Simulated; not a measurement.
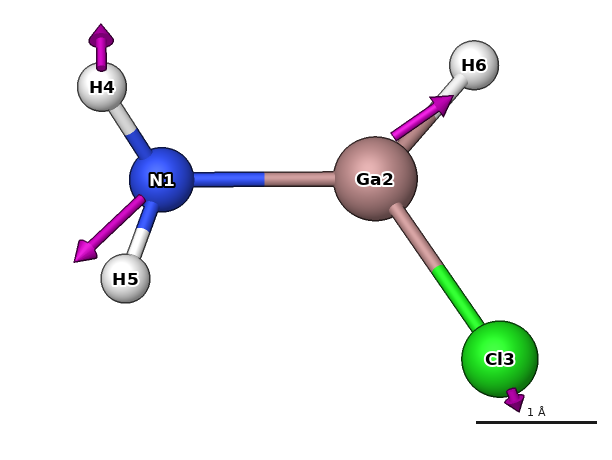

Arrows show the forces on the atoms, 1 Å of arrow for 1 eV/Å; forces under a tenth of the largest aren't drawn. Level of theory: PBE0-D4/def2-TZVP.

On which atom is the force largest, and how large is it?

On N1: 0.86 eV/Å.

Along which bond is the force strongest?

N1–Ga2, now 1.800 Å: the forces push its atoms apart, so a first step downhill lengthens it.

List the force components in the frame of the picture (x right, y up, z towards the viewer), in eV/Å.

```json
{"atom": "N1", "Fx": "−0.57", "Fy": "−0.54", "Fz": "0.36"}
{"atom": "Ga2", "Fx": "0.51", "Fy": "0.35", "Fz": "0.00"}
{"atom": "Cl3", "Fx": "0.07", "Fy": "−0.19", "Fz": "−0.08"}
{"atom": "H4", "Fx": "−0.01", "Fy": "0.38", "Fz": "−0.28"}
{"atom": "H5", "Fx": "0.00", "Fy": "0.00", "Fz": "0.00"}
{"atom": "H6", "Fx": "0.00", "Fy": "0.00", "Fz": "0.00"}
```

Timing: the run behind this (6 atoms in its input) took 31 s of wall time on 2 threads (processor not recorded). The program was a development build.
